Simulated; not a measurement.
**Zn3Se2S: a closer look at a trial structure**

This session takes a relaxed cell of Zn3Se2S and sets out to compute bands, density of states and charges, tighten the relaxation and test it by its phonons.

Program: an electronic-structure code. Level of theory: DFT PBE, scalar-relativistic, plane waves, PAW. These are calculated values, not measurements.

1 further run of the same task is left out (it didn't finish). Runs told in other sessions of the task aren't counted.

### 1 Starting point

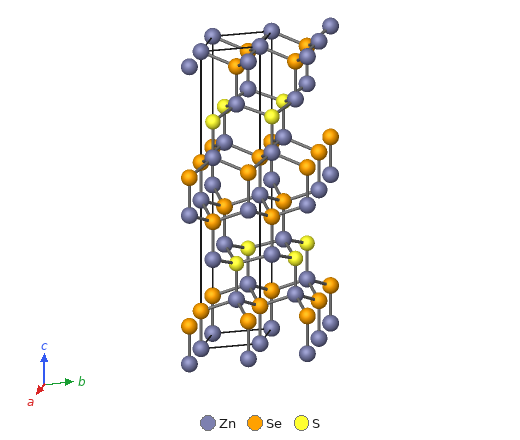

Start, viewed slightly off an axis; zinc blue, selenium orange, sulfur yellow. 2×2×1 cells are drawn. Atoms on the faces are drawn again on the opposite ones.

Coordinates:

```xyz
12
Lattice="3.9838 0.0000 0.0000 -1.9919 3.4501 0.0000 0.0000 0.0000 19.5554" Properties=species:S:1:pos:R:3 pbc="T T T"
Zn    0.0000    0.0000    0.0023
Zn    0.0000    0.0000    9.7800
Zn    0.0000    2.3001    3.3554
Zn    1.9919    1.1500   13.1331
Zn    1.9919    1.1500    6.4263
Zn    0.0000    2.3001   16.2040
Se    0.0000    0.0000    2.4822
Se    0.0000    0.0000   12.2599
Se    1.9919    1.1500    8.9097
Se    0.0000    2.3001   18.6874
S     0.0000    2.3001    5.7127
S     1.9919    1.1500   15.4904
```

It is the end of an earlier relaxation with the same method, from a generated guess; it needn't be the stable form of this composition. At a tolerance of 0.02 Å it has space group P6_3mc (No. 186); it has 22.40 Å³/atom, an uncorrected energy of -0.74 eV/atom over the elements.

### 2 Electronic structure at the relaxed geometry

input.yaml

```yaml
crystal:
  lattice:
    - [3.9838385814, 0.0, 0.0]
    - [-1.9919192907, 3.4501054161, 0.0]
    - [0.0, 0.0, 19.5553813]
  atoms:
    - { symbol: Zn, position: [0.0, 0.0, 0.00012] }
    - { symbol: Zn, position: [0.0, 0.0, 0.50012] }
    - { symbol: Zn, position: [0.3333333333, 0.6666666667, 0.171586] }
    - { symbol: Zn, position: [0.6666666667, 0.3333333333, 0.671586] }
    - { symbol: Zn, position: [0.6666666667, 0.3333333333, 0.328619] }
    - { symbol: Zn, position: [0.3333333333, 0.6666666667, 0.828619] }
    - { symbol: Se, position: [0.0, 0.0, 0.126931] }
    - { symbol: Se, position: [0.0, 0.0, 0.626931] }
    - { symbol: Se, position: [0.6666666667, 0.3333333333, 0.455615] }
    - { symbol: Se, position: [0.3333333333, 0.6666666667, 0.955615] }
    - { symbol: S, position: [0.3333333333, 0.6666666667, 0.292128] }
    - { symbol: S, position: [0.6666666667, 0.3333333333, 0.792128] }
basis:
  ecutwfc: 420
kpoints:
  mp_grid: { grid: [12, 12, 2] }
  band_path:
    path:
      - [[0.0, 0.0, 0.0], [0.5, 0.0, 0.0], [0.33333333, 0.33333333, 0.0], [0.0, 0.0, 0.0], [0.0, 0.0, 0.5], [0.5, 0.0, 0.5], [0.33333333, 0.33333333, 0.5], [0.0, 0.0, 0.5]]
      - [[0.5, 0.0, 0.5], [0.5, 0.0, 0.0]]
      - [[0.33333333, 0.33333333, 0.5], [0.33333333, 0.33333333, 0.0]]
    npoints: 10
hamiltonian:
  xc: pbe
scf:
  occupations: { method: gaussian, width: 0.02 }
  n_extra_bands: 30
output:
  forces: true
  stress: true
  eigenvalues: true
  populations: true
  dos: { projected: true, de: 0.02, nscf_kmesh: { grid: [18, 18, 3] } }
  bader: false
  write_density: true
  write_potential: true
  elf: true
  volumetric_format: npy
```

The run is started by

```sh
> dft run input.yaml --threads 4 --pin off --max-ram 8192MiB --backend cpu --events-out ev --progress --plain --runs-dir out
```

Standard output:

```text
Warning: RAYON_NUM_THREADS=4 ignored (pool sized by the plan → 4); use --threads N
scf.n_extra_bands = 30 over 74 filled bands (N_el = 148.0): the run solves 104 bands
Engine: dft, aarch64-unknown-linux-gnu
Pseudopotentials: kind: paw
Pseudopotential: Zn, paw, valence charge 12, recommended cutoff 420 eV (normal), Zn.paw
Pseudopotential: Se, paw, valence charge 16, recommended cutoff 420 eV (normal), Se.paw
Pseudopotential: S, paw, valence charge 6, recommended cutoff 420 eV (normal), S.paw
Functional definition: PBE
  parameter kappa = 0.804
  parameter beta = 0.06672455060314922
  exchange = pbe_x(kappa = kappa, mu = beta*pi^2/3)
  correlation = pbe_c(beta = beta)
Crystal: 12 atoms, lattice volume = 268.782 Å³
Basis set: ecut = 420 eV, 5309 PW (Γ), exchange–correlation on 54×54×270 points (8 copies of the dense FFT grid, shifted against one another)
Bands: 104, of which v1, the nominal top of the filled ones, is band 74 counted from 1 (73 counted from 0)
Symmetry: 12 space group operations
Space group: P63mc (ITA 186), of the structure as read, at distance tolerance 6.5e-5 Å
k-points: 38 of 288
Non-local potential: Zn, projectors of the file, l = 0: 2, l = 1: 2, l = 2: 3, l = 3: 1
Non-local potential: Se, projectors of the file, l = 0: 2, l = 1: 2, l = 2: 3, l = 3: 1
Non-local potential: S, projectors of the file, l = 0: 2, l = 1: 2, l = 2: 2
PAW form: soft (Blöchl's): semilocal exchange-correlation on the pseudo side does not see the compensation charge
PAW one-centre angular grid: Zn, 590 points (default); XC on 64 Gauss nodes
PAW one-centre angular grid: Se, 590 points (default); XC on 64 Gauss nodes
PAW one-centre angular grid: S, 110 points (default); XC on 64 Gauss nodes
Initial density: superposition of atomic densities (neutral atoms: chi_scale 0, normalization atom), corrected by the library's trained network
Initial wavefunctions: pseudopotential atomic-orbital guess
Functional: x = pbe(κ = 0.804, μ = 0.2195149727645171), c = pbe(β = 0.06672455060314922)
SCF iter   1: F=—  HF=-43603.470782 eV  |F-HF|=—  |Δ(HF+E_count)|=         —  Δρ=7.85e-4  dr2=2.79e-3  ethr=1.77e-3  ⟨swp⟩=6.0  Hψ=16820  notcnv=0  defer=230
preconditioner: auto → Resta (q_TF=auto, 2.470 Å⁻¹)  ε∞=4.4  [insulator: Δε(μ)=1.253 eV  Ē_g=12.677 eV  σ=0.020 eV  W_gap=1.00  n_scr=80 (ndim 8)  ℏωp=23.5 eV  f_vac=0.095  D(μ)=0.00/eV (n_scr^D=0)  ε∞_Penn≈4.4]
SCF iter   2: F=—  HF=-43603.470165 eV  |F-HF|=—  |Δ(HF+E_count)|=   6.16e-4  Δρ=4.60e-4  dr2=8.78e-4  ethr=1.88e-6  ⟨swp⟩=2.0  Hψ=7375  notcnv=0  defer=760
SCF iter   3: F=—  HF=-43603.470349 eV  |F-HF|=—  |Δ(HF+E_count)|=   1.83e-4  Δρ=3.11e-4  dr2=1.45e-4  ethr=5.94e-7  ⟨swp⟩=2.0  Hψ=5881  notcnv=0  defer=760
SCF iter   4: F=—  HF=-43603.470226 eV  |F-HF|=—  |Δ(HF+E_count)|=   1.23e-4  Δρ=9.30e-5  dr2=2.87e-5  ethr=9.83e-8  ⟨swp⟩=2.0  Hψ=5881  notcnv=0  defer=760
SCF iter   5: F=—  HF=-43603.470271 eV  |F-HF|=—  |Δ(HF+E_count)|=   4.53e-5  Δρ=5.82e-5  dr2=1.17e-5  ethr=1.94e-8  ⟨swp⟩=2.0  Hψ=5881  notcnv=0  defer=760
SCF iter   6: F=—  HF=-43603.470272 eV  |F-HF|=—  |Δ(HF+E_count)|=   7.28e-7  Δρ=1.84e-5  dr2=1.71e-6  ethr=7.87e-9  ⟨swp⟩=2.0  Hψ=5881  notcnv=0  defer=760
SCF iter   7: F=—  HF=-43603.470273 eV  |F-HF|=—  |Δ(HF+E_count)|=   1.26e-6  Δρ=7.08e-6  dr2=1.46e-7  ethr=1.16e-9  ⟨swp⟩=2.0  Hψ=5880  notcnv=0  defer=760
SCF iter   8: F=-43603.470273 eV  HF=-43603.470273 eV  |F-HF|=7.52e-9  |Δ(HF+E_count)|=   2.36e-7  Δρ=3.07e-6  dr2=2.22e-8  ethr=6.76e-11  ⟨swp⟩=14.3  Hψ=29611  notcnv=0
SCF 1 converged in 8 iterations: F = -43603.470273 eV  dr2 = 2.22e-8
NSCF: frozen V_eff on 93 k-points
NSCF: frozen V_eff on 74 k-points
SCF converged after 8 iterations
Free energy (F): -43603.470273 eV
Harris-Foulkes:  -43603.470273 eV  (|F-HF|=7.52e-9)
Internal energy: -43603.470273 eV  (E = F + TS)
E sigma→0 (E₀):  -43603.470273 eV
Fermi energy:    6.845680 eV
--- Per-component energies (eV) ---
  E_band       = -1564.443223
  E_kinetic    = 1472.678792
  E_local      = -22764.687488  (includes V_loc(G=0)·N_el)
  E_nonlocal   = 1360.573873
  E_hartree    = 10382.430860
  E_xc         = -1432.212296
  E_vxc        = -876.786166  (∫ρ·V_xc dr)
  E_paw        = -19816.575751  (= ΣΔE_a)
  E_vpaw       = -1521.077826  (= ΣTr[D̂ρ^β])
  E_aug_tail   = -0.004371  (compensation charges beyond the density's cutoff)
  E_ewald      = -12805.673892
  E_smearing   = -0.000000  (= −TS)
  E_closure    = 0.000000  (closes the sum)
  Σ components = -43603.470273   (vs F -43603.470273, Δ=0.00e0)
--- Forces (eV/Å), atoms counted from 1 ---
  atom   1  Zn     0.00000000    -0.00000000    -0.00524642
  atom   2  Zn    -0.00000000     0.00000000    -0.00524642
  atom   3  Zn     0.00000000     0.00000000     0.00783993
  atom   4  Zn     0.00000000    -0.00000000     0.00783993
  atom   5  Zn     0.00000000     0.00000000     0.00083142
  atom   6  Zn     0.00000000    -0.00000000     0.00083142
  atom   7  Se     0.00000000    -0.00000000     0.00196191
  atom   8  Se     0.00000000     0.00000000     0.00196191
  atom   9  Se     0.00000000    -0.00000000     0.00239993
  atom  10  Se     0.00000000     0.00000000     0.00239993
  atom  11  S     -0.00000000    -0.00000000    -0.00777719
  atom  12  S      0.00000000     0.00000000    -0.00777719
  max |Σ_I F_I| component: 1.92e-5 eV/Å
--- Stress (GPa, compression-positive) ---
       -0.021838       0.000000       0.000000
        0.000000      -0.021838       0.000000
       -0.000000      -0.000000       0.017746
  P = ⅓ Tr σ = -0.0086 GPa (-0.086 kbar)
--- Band table (eV; the first three rows and the last of 38) ---
  k-point 0: bands = ["-40.5566", "-40.5566", "-40.5529", "-40.5529", "-40.5529", "-40.5529", "-40.5470", "-40.5470", "-40.5467", "-40.5467", "-40.5467", "-40.5467", "-40.5430", "-40.5430", "-40.5430", "-40.5430", "-40.5358", "-40.5358", "-40.5358", "-40.5358", "-6.9433", "-6.7819", "-6.7577", "-6.3980", "-6.3649", "-6.1608", "-0.3573", "-0.3573", "-0.3560", "-0.3560", "-0.3200", "-0.3086", "-0.2316", "-0.1967", "-0.1967", "-0.1963", "-0.1963", "-0.1654", "-0.1654", "-0.1618", "-0.1618", "-0.1162", "-0.1025", "0.0180", "0.0180", "0.0193", "0.0193", "0.1213", "0.1213", "0.1244", "0.1244", "0.1458", "0.1458", "0.1495", "0.1495", "0.2522", "1.0162", "2.1062", "2.2433", "4.1737", "4.3410", "5.0381", "5.0381", "5.0718", "5.0718", "5.6927", "5.6927", "5.8291", "5.8291", "6.0302", "6.1057", "6.1057", "6.2173", "6.2173", "7.4738", "8.4666", "8.8727", "8.9027", "8.9449", "9.0422", "11.8867", "12.0579", "12.0579", "12.1391", "12.2655", "12.2791", "12.2791", "12.4458", "12.4458", "12.4939", "12.4939", "12.8955", "12.8955", "13.1015", "13.1015", "13.3775", "13.8502", "14.7962", "16.2850", "16.3170", "16.3170", "16.5327", "16.5327", "16.5950"]
  k-point 1: bands = ["-40.5566", "-40.5566", "-40.5529", "-40.5529", "-40.5529", "-40.5529", "-40.5470", "-40.5470", "-40.5467", "-40.5467", "-40.5467", "-40.5467", "-40.5430", "-40.5430", "-40.5430", "-40.5430", "-40.5358", "-40.5358", "-40.5358", "-40.5358", "-6.8982", "-6.8982", "-6.5835", "-6.5835", "-6.2216", "-6.2216", "-0.3566", "-0.3566", "-0.3566", "-0.3566", "-0.3140", "-0.3140", "-0.2066", "-0.2066", "-0.1965", "-0.1965", "-0.1965", "-0.1965", "-0.1636", "-0.1636", "-0.1636", "-0.1636", "0.0187", "0.0187", "0.0187", "0.0187", "0.0837", "0.0837", "0.1228", "0.1228", "0.1228", "0.1228", "0.1478", "0.1478", "0.1478", "0.1478", "1.3911", "1.3911", "3.1588", "3.1588", "5.0542", "5.0542", "5.0542", "5.0542", "5.3594", "5.3594", "5.7533", "5.7533", "5.7533", "5.7533", "6.1699", "6.1699", "6.1699", "6.1699", "8.0151", "8.0151", "8.8280", "8.8280", "9.0705", "9.0705", "12.0060", "12.0060", "12.1447", "12.1447", "12.1447", "12.1447", "12.4896", "12.4896", "12.4896", "12.4896", "12.6814", "12.6814", "13.0010", "13.0010", "13.0010", "13.0010", "14.4767", "14.4767", "16.5009", "16.5009", "16.5009", "16.5009", "16.5012", "16.5012"]
  k-point 2: bands = ["-40.5565", "-40.5565", "-40.5529", "-40.5529", "-40.5529", "-40.5529", "-40.5470", "-40.5470", "-40.5467", "-40.5467", "-40.5467", "-40.5467", "-40.5430", "-40.5430", "-40.5430", "-40.5430", "-40.5358", "-40.5358", "-40.5358", "-40.5358", "-6.9030", "-6.7455", "-6.7199", "-6.3683", "-6.3379", "-6.1384", "-0.3562", "-0.3557", "-0.3477", "-0.3462", "-0.3149", "-0.3017", "-0.2246", "-0.1965", "-0.1947", "-0.1889", "-0.1884", "-0.1628", "-0.1588", "-0.1559", "-0.1527", "-0.1111", "-0.1010", "0.0153", "0.0177", "0.0195", "0.0224", "0.1188", "0.1217", "0.1232", "0.1243", "0.1387", "0.1467", "0.1487", "0.1501", "0.2634", "1.0745", "2.1286", "2.2591", "4.0931", "4.1874", "4.7546", "4.7756", "4.9448", "4.9855", "5.3063", "5.5192", "5.5919", "5.6416", "5.7463", "5.8124", "5.9779", "6.0295", "6.1526", "7.9825", "8.7600", "9.2311", "9.2400", "9.3117", "9.4403", "11.5777", "11.7363", "11.9592", "12.1702", "12.2190", "12.2436", "12.4059", "12.4242", "12.5690", "12.6445", "12.7240", "12.7646", "12.8754", "13.1002", "13.3263", "13.4089", "13.8582", "14.7352", "15.6429", "15.9181", "16.2614", "16.6610", "16.7160", "16.7609"]
  k-point 37: bands = ["-40.5564", "-40.5564", "-40.5530", "-40.5530", "-40.5530", "-40.5530", "-40.5468", "-40.5468", "-40.5465", "-40.5465", "-40.5465", "-40.5465", "-40.5430", "-40.5430", "-40.5430", "-40.5430", "-40.5357", "-40.5357", "-40.5356", "-40.5356", "-6.0083", "-6.0083", "-5.9430", "-5.9430", "-5.9318", "-5.9318", "-0.2415", "-0.2415", "-0.2054", "-0.2054", "-0.1763", "-0.1763", "-0.1415", "-0.1415", "-0.0701", "-0.0701", "-0.0633", "-0.0633", "-0.0123", "-0.0123", "0.0346", "0.0346", "0.0580", "0.0580", "0.1114", "0.1114", "0.1153", "0.1153", "0.1196", "0.1196", "0.3035", "0.3035", "0.3264", "0.3264", "0.3678", "0.3678", "1.4043", "1.4043", "1.6195", "1.6195", "1.6803", "1.6803", "3.0023", "3.0023", "3.0272", "3.0272", "3.6009", "3.6009", "4.2433", "4.2433", "4.5301", "4.5301", "4.6183", "4.6183", "10.3244", "10.3244", "10.3676", "10.3676", "10.5901", "10.5901", "11.5650", "11.5650", "12.3877", "12.3877", "12.4214", "12.4214", "13.5714", "13.5714", "13.6735", "13.6735", "13.9976", "13.9976", "14.9339", "14.9339", "14.9944", "14.9944", "15.2521", "15.2521", "15.8039", "15.8039", "15.9910", "15.9910", "16.2242", "16.2242"]
--- Löwdin populations: 12 sites ---
  site symbol       q [e]
     0     Zn     10.7667
     1     Zn     10.7667
     2     Zn     10.7572
     3     Zn     10.7572
     4     Zn     10.7503
     5     Zn     10.7503
     6     Se     17.0419
     7     Se     17.0419
     8     Se     17.0397
     9     Se     17.0397
    10      S      7.0616
    11      S      7.0616
  spilling = 0.007873 (of n_electrons = 148.000000)
```

Wall time 2.2 min (4 threads of Arm Neoverse V2, shared host); peak memory 2.1 GiB.

By site:

```
atom  Löwdin electrons
 Zn1             10.77
 Zn2             10.77
 Zn3             10.76
 Zn4             10.76
 Zn5             10.75
 Zn6             10.75
 Se7             17.04
 Se8             17.04
 Se9             17.04
Se10             17.04
 S11              7.06
 S12              7.06
```

The Löwdin counts miss 1.16 of the 148 electrons, which the atomic orbitals do not span, so they are no charges.

From bands.tsv, the levels nearest the gap at the path's corners, in eV from the valence-band top:

| point | band 71 | band 72 | band 73 | band 74 | band 75 | band 76 | band 77 | band 78 |
| --- | --- | --- | --- | --- | --- | --- | --- | --- |
| Γ | -0.11 | -0.11 | 0.00 | 0.00 | 1.26 | 2.25 | 2.66 | 2.69 |
| M | -1.40 | -1.15 | -1.12 | -0.89 | 2.76 | 3.10 | 3.18 | 3.19 |
| K | -1.84 | -1.55 | -1.54 | -1.54 | 3.85 | 3.89 | 3.89 | 4.61 |
| Γ | -0.11 | -0.11 | 0.00 | 0.00 | 1.26 | 2.25 | 2.66 | 2.69 |
| A | -0.05 | -0.05 | -0.05 | -0.05 | 1.80 | 1.80 | 2.61 | 2.61 |
| L | -1.30 | -1.30 | -0.98 | -0.98 | 2.78 | 2.78 | 3.28 | 3.28 |
| H | -1.69 | -1.69 | -1.60 | -1.60 | 4.11 | 4.11 | 4.15 | 4.15 |
| A | -0.05 | -0.05 | -0.05 | -0.05 | 1.80 | 1.80 | 2.61 | 2.61 |
| L | -1.30 | -1.30 | -0.98 | -0.98 | 2.78 | 2.78 | 3.28 | 3.28 |
| M | -1.40 | -1.15 | -1.12 | -0.89 | 2.76 | 3.10 | 3.18 | 3.19 |
| H | -1.69 | -1.69 | -1.60 | -1.60 | 4.11 | 4.11 | 4.15 | 4.15 |
| K | -1.84 | -1.55 | -1.54 | -1.54 | 3.85 | 3.89 | 3.89 | 4.61 |

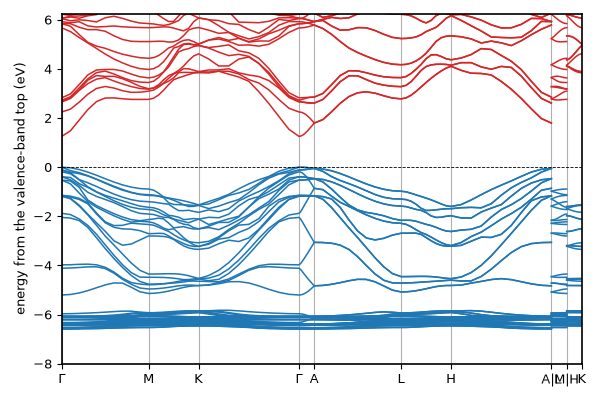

Bands along the path; filled bands blue, empty bands red. Deeper bands lie below the window drawn.

Counts of states by energy window (eV from the valence-band top), total and by projection:

```
from  to  total  Zn 4s  Zn 3d  Se 4p  S 3p
  -6  -5   5.79   0.14   5.21   0.16  0.12
  -5  -4   8.08   2.16   0.83   3.01  1.73
  -4  -3   3.28   0.45   0.38   1.32  0.85
  -3  -2   9.04   0.30   0.58   4.35  3.36
  -2  -1  10.91   0.14   0.66   6.88  2.75
  -1   0   4.41   0.02   0.28   3.34  0.61
   0   1   0.00   0.00   0.00   0.00  0.00
   1   2   0.06   0.04   0.00   0.01  0.00
   2   3   1.13   0.57   0.00   0.14  0.10
   3   4   7.35   2.78   0.02   0.96  0.54
   4   5   6.17   1.78   0.02   0.82  0.36
   5   6   7.08   0.81   0.01   0.47  0.19
   6   7   8.84   0.27   0.01   0.24  0.11
```

A further 106 or so states lie below the table's range.

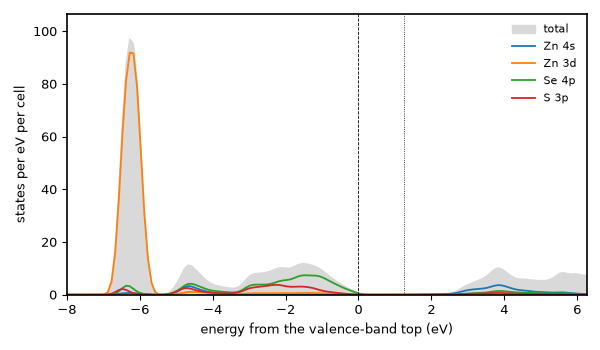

Total and projected density of states, smoothed over about 0.40 eV. The dotted line marks the lowest empty level found on the path.

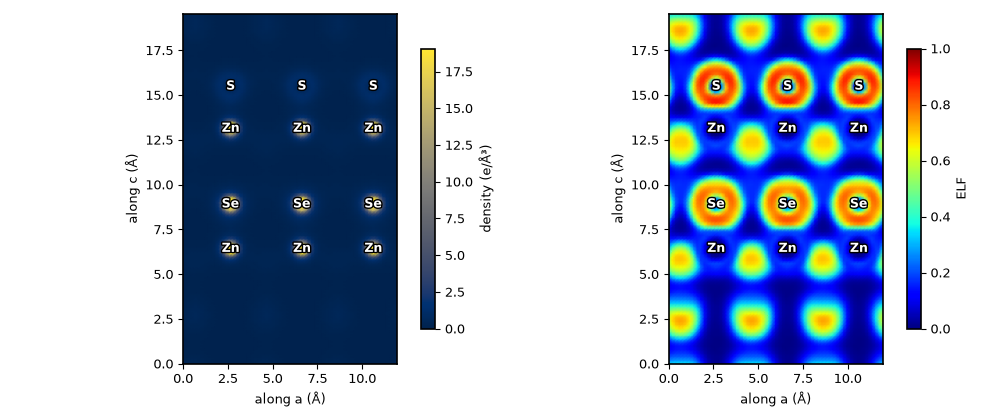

Density (left) and ELF (right) in a lattice plane of the grid's cell (edges 3.98 and 19.56 Å, at 0.333 of the third edge), which holds Zn and Se and S. Only atoms in the plane are labelled; the density scale stops at 19.07 e/Å³. Both are smooth fields of the valence electrons: close to the nuclei they are not physical.

The highest ELF values outside the cores: 0.90 on the S–Zn line, 0.9 Å from S; 0.83 on the Se–Zn line, 0.9 Å from Se.

(Continued in part 2 of 3.)
